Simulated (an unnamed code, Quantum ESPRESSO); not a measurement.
# Al(111), 3 layers, 2×2 cell, Se on a fcc site: simulated STM images, part 2 of 4

What would a tunnelling microscope show on Al(111), 3 layers, 2×2 cell, Se on a fcc site at either bias?

Quantum ESPRESSO 7.5; plane-wave DFT, PBE, GBRV ultrasoft pseudopotentials; geometry and cross-check by the unnamed code with PAW datasets.

So far. Step 2 (Geometry from the unnamed code): The relaxation lowers the energy by 17 meV an atom. Held were the atoms numbered 1, 2, 3 and 4; the forces quoted are those on the free ones.

## 3. Ground state

The faces differ, yet the run goes without a dipole correction: the window maps sit close to the surface, but its vacuum levels are no clean work functions.

Level of this step: plane-wave DFT, PBE, GBRV ultrasoft pseudopotentials (Quantum ESPRESSO 7.5).

Contents of scf.in:

```
&control
  prefix = 'scf'
  outdir = './out'
  pseudo_dir = './pseudo'
  calculation = 'scf'
  tprnfor = .true.
/
&system
  ibrav = 0
  nat = 13
  ntyp = 2
  ecutwfc = 40
  ecutrho = 200
  occupations = 'smearing'
  smearing = 'gaussian'
  degauss = 0.01
/
&electrons
  conv_thr = 1e-07
  mixing_beta = 0.4
  electron_maxstep = 120
  mixing_mode = 'local-TF'
/
ATOMIC_SPECIES
  Al  26.9815  al_pbe_v1.uspp.F.UPF
  Se  78.9710  se_pbe_v1.uspp.F.UPF
CELL_PARAMETERS angstrom
  5.72756492758477 0.00000000000000 0.00000000000000
  2.86378246379238 4.96021672911319 0.00000000000000
  0.00000000000000 0.00000000000000 21.67653718040000
ATOMIC_POSITIONS crystal
  Al  0.166666666667 0.166666666667 0.345996223400
  Al  0.166666666667 0.666666666667 0.345996223400
  Al  0.666666666667 0.166666666667 0.345996223400
  Al  0.666666666667 0.666666666667 0.345996223400
  Al  0.332591937106 0.332591937106 0.454950334372
  Al  0.332591937106 0.834816125789 0.454950334372
  Al  0.834816125789 0.332591937106 0.454950334372
  Al  0.833333333333 0.833333333333 0.450437341385
  Al  -0.008934810923 -0.008934810923 0.561268227084
  Al  -0.008934810923 0.517869621847 0.561268227084
  Al  0.517869621847 -0.008934810923 0.561268227084
  Al  0.500000000000 0.500000000000 0.555532485306
  Se  0.166666666667 0.166666666667 0.643336230970
K_POINTS automatic
  6 6 1 0 0 0
```

Command:

```bash
$ OMP_NUM_THREADS=1 mpirun -n 4 pw.x -nk 2 -in scf.in > scf.out
```

The log of the run:

```text
Program PWSCF v.7.5 starts
[citation notice left out]

     Parallel version (MPI & OpenMP), running on       4 processor cores
     Number of MPI processes:                 4
     Threads/MPI process:                     1

     MPI processes distributed on     1 nodes
[...]
Current dimensions of program PWSCF are:
     Max number of different atomic species (ntypx) = 10
     Max number of k-points (npk) =  40000
     Max angular momentum in pseudopotentials (lmaxx) =  4
     Message from routine setup:
     using ibrav=0 with symmetry is DISCOURAGED, use correct ibrav instead

     K-points division:     npool     =       2
     R & G space division:  proc/nbgrp/npool/nimage =       2
     Subspace diagonalization in iterative solution of the eigenvalue problem:
     a serial algorithm will be used

     Parallelization info
     --------------------
     sticks:   dense  smooth     PW     G-vecs:    dense   smooth      PW
     Min         813     642    183                99359    71012   10713
     Max         814     643    184                99360    71029   10716
     Sum        1627    1285    367               198719   142041   21429

     Using Slab Decomposition

     bravais-lattice index     =            0
     lattice parameter (alat)  =      10.8235  a.u.
     unit-cell volume          =    4155.8243 (a.u.)^3
     number of atoms/cell      =           13
     number of atomic types    =            2
     number of electrons       =        42.00
     number of Kohn-Sham states=           25
     kinetic-energy cutoff     =      40.0000  Ry
     charge density cutoff     =     200.0000  Ry
     scf convergence threshold =      1.0E-07
     mixing beta               =       0.4000
     number of iterations used =            8  local-TF  mixing
     Exchange-correlation= SLA  PW   PBE  PBE
                           (   1   4   3   4   0   0   0)

     celldm(1)=  10.823529  celldm(2)=   0.000000  celldm(3)=   0.000000
     celldm(4)=   0.000000  celldm(5)=   0.000000  celldm(6)=   0.000000

     crystal axes: (cart. coord. in units of alat)
               a(1) = (   1.000000   0.000000   0.000000 )
               a(2) = (   0.500000   0.866025   0.000000 )
               a(3) = (   0.000000   0.000000   3.784599 )

     reciprocal axes: (cart. coord. in units 2 pi/alat)
               b(1) = (  1.000000 -0.577350  0.000000 )
               b(2) = (  0.000000  1.154701  0.000000 )
               b(3) = (  0.000000  0.000000  0.264229 )

     PseudoPot. # 1 for Al read from file:
     ./pseudo/al_pbe_v1.uspp.F.UPF
     Pseudo is Ultrasoft + core correction, Zval =  3.0
     Generated by new atomic code, or converted to UPF format
     Using radial grid of  893 points,  3 beta functions with:
                l(1) =   0
                l(2) =   1
                l(3) =   2
     Q(r) pseudized with  8 coefficients,  rinner =    0.900   0.900   0.900
                                                       0.900   0.900

     PseudoPot. # 2 for Se read from file:
     ./pseudo/se_pbe_v1.uspp.F.UPF
     Pseudo is Ultrasoft + core correction, Zval =  6.0
     Generated by new atomic code, or converted to UPF format
     Using radial grid of  877 points,  6 beta functions with:
                l(1) =   0
                l(2) =   0
                l(3) =   1
                l(4) =   1
                l(5) =   2
                l(6) =   2
     Q(r) pseudized with  8 coefficients,  rinner =    1.300   1.300   1.300
                                                       1.300   1.300

     atomic species   valence    mass     pseudopotential
     Al                3.00    26.98150     Al( 1.00)
     Se                6.00    78.97100     Se( 1.00)

      6 Sym. Ops. (no inversion) found ( 4 have fractional translation)

   Cartesian axes

     site n.     atom                  positions (alat units)
         1        Al     tau(   1) = (   0.2500000   0.1443376   1.3094570  )
         2        Al     tau(   2) = (   0.5000000   0.5773503   1.3094570  )
         3        Al     tau(   3) = (   0.7500000   0.1443376   1.3094570  )
         4        Al     tau(   4) = (   1.0000000   0.5773503   1.3094570  )
         5        Al     tau(   5) = (   0.4988879   0.2880331   1.7218046  )
         6        Al     tau(   6) = (   0.7500000   0.7229720   1.7218046  )
         7        Al     tau(   7) = (   1.0011121   0.2880331   1.7218046  )
         8        Al     tau(   8) = (   1.2500000   0.7216878   1.7047248  )
         9        Al     tau(   9) = (  -0.0134022  -0.0077378   2.1241752  )
        10        Al     tau(  10) = (   0.2500000   0.4484882   2.1241752  )
        11        Al     tau(  11) = (   0.5134022  -0.0077378   2.1241752  )
        12        Al     tau(  12) = (   0.7500000   0.4330127   2.1024678  )
        13        Se     tau(  13) = (   0.2500000   0.1443376   2.4347697  )

     number of k points=     7  Gaussian smearing, width (Ry)=  0.0100
                       cart. coord. in units 2pi/alat
        k(    1) = (   0.0000000   0.0000000   0.0000000), wk =   0.0555556
        k(    2) = (   0.0000000   0.1924501   0.0000000), wk =   0.3333333
        k(    3) = (   0.0000000   0.3849002   0.0000000), wk =   0.3333333
        k(    4) = (   0.0000000  -0.5773503   0.0000000), wk =   0.1666667
        k(    5) = (   0.1666667   0.2886751   0.0000000), wk =   0.3333333
        k(    6) = (   0.1666667  -0.6735753   0.0000000), wk =   0.6666667
        k(    7) = (   0.3333333  -0.5773503   0.0000000), wk =   0.1111111

     Dense  grid:   198719 G-vectors     FFT dimensions: (  50,  50, 192)

     Smooth grid:   142041 G-vectors     FFT dimensions: (  48,  48, 180)

     Initial potential from superposition of free atoms

     starting charge      41.9703, renormalised to      42.0000

     negative rho (up, down):  5.062E-04 0.000E+00
     Starting wfcs are   52 randomized atomic wfcs

     Self-consistent Calculation

     iteration #  1     ecut=    40.00 Ry     beta= 0.40
     Davidson diagonalization with overlap
     ethr =  1.00E-02,  avg # of iterations =  3.0

     negative rho (up, down):  2.644E-06 0.000E+00

     total energy              =    -124.07985810 Ry
     estimated scf accuracy    <       0.59928784 Ry

     iteration #  2     ecut=    40.00 Ry     beta= 0.40
[...]
total energy              =    -124.02121019 Ry
     estimated scf accuracy    <       0.06242287 Ry

     iteration #  5     ecut=    40.00 Ry     beta= 0.40
[...]
negative rho (up, down):  7.532E-06 0.000E+00

[...]
total energy              =    -124.01188549 Ry
     estimated scf accuracy    <       0.05227166 Ry

     iteration #  6     ecut=    40.00 Ry     beta= 0.40
[...]
total energy              =    -124.01261844 Ry
     estimated scf accuracy    <       0.01959414 Ry

     iteration #  7     ecut=    40.00 Ry     beta= 0.40
[...]
negative rho (up, down):  1.050E-02 0.000E+00

[...]
total energy              =    -124.00946410 Ry
     estimated scf accuracy    <       0.00888791 Ry

     iteration #  8     ecut=    40.00 Ry     beta= 0.40
[...]
negative rho (up, down):  9.603E-03 0.000E+00

[...]
total energy              =    -124.01204516 Ry
     estimated scf accuracy    <       0.02395748 Ry

     iteration #  9     ecut=    40.00 Ry     beta= 0.40
[...]
negative rho (up, down):  9.388E-03 0.000E+00

[...]
total energy              =    -124.00795000 Ry
     estimated scf accuracy    <       0.01368306 Ry

     iteration # 10     ecut=    40.00 Ry     beta= 0.40
[...]
negative rho (up, down):  8.291E-03 0.000E+00

[...]
total energy              =    -124.01178828 Ry
     estimated scf accuracy    <       0.00515010 Ry

     iteration # 11     ecut=    40.00 Ry     beta= 0.40
[...]
negative rho (up, down):  1.478E-03 0.000E+00

[...]
total energy              =    -124.01034545 Ry
     estimated scf accuracy    <       0.00574086 Ry

     iteration # 12     ecut=    40.00 Ry     beta= 0.40
[...]
negative rho (up, down):  1.308E-03 0.000E+00

[...]
total energy              =    -124.01109056 Ry
     estimated scf accuracy    <       0.00004749 Ry

     iteration # 13     ecut=    40.00 Ry     beta= 0.40
[...]
negative rho (up, down):  6.720E-04 0.000E+00

[...]
total energy              =    -124.01111551 Ry
     estimated scf accuracy    <       0.00002527 Ry

     iteration # 14     ecut=    40.00 Ry     beta= 0.40
[...]
negative rho (up, down):  6.481E-04 0.000E+00

[...]
total energy              =    -124.01112102 Ry
     estimated scf accuracy    <       0.00000909 Ry

     iteration # 15     ecut=    40.00 Ry     beta= 0.40
[...]
negative rho (up, down):  6.843E-04 0.000E+00

[...]
total energy              =    -124.01112346 Ry
     estimated scf accuracy    <       0.00000051 Ry

     iteration # 16     ecut=    40.00 Ry     beta= 0.40
[...]
negative rho (up, down):  6.931E-04 0.000E+00

[...]
total energy              =    -124.01112366 Ry
     estimated scf accuracy    <       0.00000118 Ry

     iteration # 17     ecut=    40.00 Ry     beta= 0.40
[...]
negative rho (up, down):  7.057E-04 0.000E+00

[...]
total energy              =    -124.01112351 Ry
     estimated scf accuracy    <       0.00000107 Ry

     iteration # 18     ecut=    40.00 Ry     beta= 0.40
[...]
negative rho (up, down):  6.900E-04 0.000E+00

[...]
total energy              =    -124.01112364 Ry
     estimated scf accuracy    <       0.00000023 Ry

     iteration # 19     ecut=    40.00 Ry     beta= 0.40
[...]
negative rho (up, down):  6.892E-04 0.000E+00

[...]
End of self-consistent calculation

          k = 0.0000 0.0000 0.0000 ( 17687 PWs)   bands (ev):

   -13.4140 -10.3404  -8.5887  -5.9344  -4.7816  -4.7816  -4.7356  -4.6184
    -4.5589  -4.5589  -3.8086  -3.8086  -3.7296  -3.1247  -2.8792  -2.8792
    -2.7060  -2.1783  -2.1783  -1.3084  -0.2812  -0.2812  -0.2081   0.6713
     0.8525

          k = 0.0000 0.1925 0.0000 ( 17737 PWs)   bands (ev):

   -13.4002 -10.1823  -8.4465  -6.3605  -5.8208  -5.4284  -5.4059  -4.9424
    -4.3023  -4.0514  -3.7816  -3.4881  -3.2757  -2.9168  -2.7485  -2.4962
    -2.2731  -1.8019  -1.6517  -1.1784  -0.4037  -0.2857   0.1344   0.8867
     1.1908

          k = 0.0000 0.3849 0.0000 ( 17783 PWs)   bands (ev):

   -13.3723  -9.7072  -8.0428  -7.7530  -6.2372  -5.8966  -5.8726  -5.4282
    -4.6316  -4.4551  -3.9938  -3.0944  -3.0807  -2.3887  -2.0460  -1.9505
    -1.6368  -1.0509  -0.7862  -0.2495   0.0208   0.2954   0.6962   1.4181
     1.5785

          k = 0.0000-0.5774 0.0000 ( 17748 PWs)   bands (ev):

   -13.3583  -8.9840  -8.8331  -7.4180  -7.1056  -6.0547  -6.0199  -5.0326
    -4.7634  -4.7065  -4.4603  -3.1181  -2.9039  -2.5622  -1.7420  -1.0440
    -0.8179  -0.5473  -0.3250  -0.0928  -0.0828   0.5498   1.0405   1.2529
     1.6316

          k = 0.1667 0.2887 0.0000 ( 17737 PWs)   bands (ev):

   -13.3793  -9.8655  -8.1637  -7.0238  -6.9415  -5.6981  -5.4609  -5.4055
    -4.3043  -4.1649  -3.6702  -3.5755  -3.2400  -2.7287  -2.2868  -1.8445
    -1.7643  -1.2946  -1.1344  -0.5881   0.2087   0.2729   0.4014   0.9282
     1.2450

          k = 0.1667-0.6736 0.0000 ( 17767 PWs)   bands (ev):

   -13.3584  -9.2323  -8.2703  -7.5892  -7.2895  -6.6508  -5.7835  -5.1061
    -4.5621  -4.3175  -3.8286  -3.2197  -2.9348  -2.4534  -2.0632  -1.8125
    -1.2103  -0.7366  -0.4316  -0.2891   0.2374   0.7098   1.1170   1.3591
     1.7295

[...]
the Fermi energy is     0.1706 ev

!    total energy              =    -124.01112367 Ry
     estimated scf accuracy    <       0.00000004 Ry
     smearing contrib. (-TS)   =      -0.00452181 Ry
     internal energy E=F+TS    =    -124.00660187 Ry

     The total energy is F=E-TS. E is the sum of the following terms:
     one-electron contribution =    -554.02650508 Ry
     hartree contribution      =     286.46484266 Ry
     xc contribution           =     -80.76725440 Ry
     ewald contribution        =     224.32231495 Ry

     convergence has been achieved in  19 iterations

     negative rho (up, down):  6.892E-04 0.000E+00

     Forces acting on atoms (cartesian axes, Ry/au):

     atom    1 type  1   force =     0.00000000    0.00000000    0.00391146
     atom    2 type  1   force =     0.00126345   -0.00072945   -0.00084845
     atom    3 type  1   force =     0.00000000    0.00145890   -0.00084845
     atom    4 type  1   force =    -0.00126345   -0.00072945   -0.00084845
     atom    5 type  1   force =    -0.00001351   -0.00000780   -0.00000850
     atom    6 type  1   force =     0.00000000    0.00001560   -0.00000850
     atom    7 type  1   force =     0.00001351   -0.00000780   -0.00000850
     atom    8 type  1   force =     0.00000000    0.00000000   -0.00013147
     atom    9 type  1   force =    -0.00088980   -0.00051373   -0.00044432
     atom   10 type  1   force =     0.00000000    0.00102746   -0.00044432
     atom   11 type  1   force =     0.00088980   -0.00051373   -0.00044432
     atom   12 type  1   force =    -0.00000000   -0.00000000   -0.00028832
     atom   13 type  2   force =    -0.00000000   -0.00000000    0.00041216

     Total force =     0.005280     Total SCF correction =     0.000257

[...]
=------------------------------------------------------------------------------=
   JOB DONE.
=------------------------------------------------------------------------------=
```

Read from the output:

* free energy: -1687.2573 eV
* energy at zero smearing: -1687.2265 eV
* Fermi energy: 0.1706 eV

## 4. Potential by pp.x

The electrostatic potential (plot_num = 11) is written and averaged over planes.

Contents of pot.in:

```
&inputpp
  prefix = 'scf'
  outdir = './out'
  filplot = 'pot.dat'
  plot_num = 11
/
```

Command:

```bash
$ OMP_NUM_THREADS=1 mpirun -n 4 pp.x -in pot.in > pot.out
```

The log of the run:

```text
[banner, memory and clock lines left out]
Program POST-PROC v.7.5 starts

          URL

     ./out/scf.save/

     IMPORTANT: XC functional enforced from input :
     Exchange-correlation= PBE
                           (   1   4   3   4   0   0   0)
     Any further DFT definition will be discarded
     Please, verify this is what you really want

     negative rho (up, down):  6.892E-04 0.000E+00

     Calling punch_plot, plot_num =  11
     Writing data to file  pot.dat
     Message from routine chdens:
     namelist plot not found or invalid, exiting
```

Numbers from this step:

* slope of the potential above: -0.03303 eV/Å
* upper vacuum line continued to the top atoms, over the Fermi level: 4.416 eV
* slope of the potential below: -0.03323 eV/Å
* lower vacuum line continued to the bottom atoms, over the Fermi level: 3.912 eV

The potential energy, planar mean oscillates, so the rows of the table below give means over windows of 2 Å about each position, cut where the curve ends. Its maxima inside the range that stand out by 2 % of the span (Å: eV): 8.7: -0.489, 11.0: -0.667, 13.3: -1.01. Its minima: 7.5: -14.1, 9.8: -14.2, 12.2: -14.1, 13.9: -3.12.

Electrostatic potential energy of an electron; zero at the Fermi level. Potential energy, planar mean against z; means over each step:

```tsv
z (Å)	potential energy, planar mean (eV)
0	4.14
2	4.09
4	4.01
6	1.33
8	-7.06
10	-7.70
12	-7.81
14	-0.688
16	4.21
18	4.28
20	4.22
```

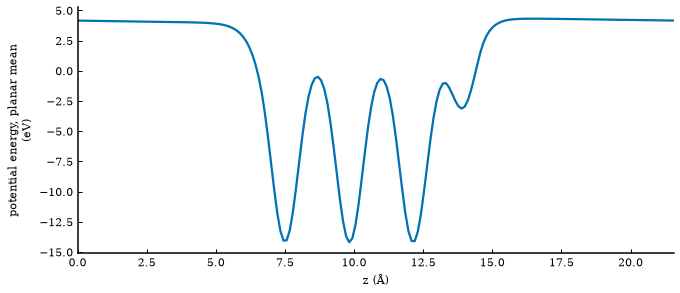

Potential energy, planar mean against z.

The vacuum slopes by 33 meV/Å, alike on both sides: the field of the images of an uncorrected polar slab, so these levels are no clean work functions.

(Continued in part 3 of 4.)

[Logs are printed without paths, hosts, clocks, repeated set-up lines and the standing remarks that a program may print on its own settings, such as how far it seeks lower states.]

[Hosts, paths, dates, database ids (printed as entryN), source tags and the programs' standing remarks are cut or masked in the printed files.]

[Maps of the electrostatic potential energy from the unnamed code leave out the sawtooth potential of an applied field or a dipole correction, so their vacuum need not be flat; planar profiles and work functions include it.]
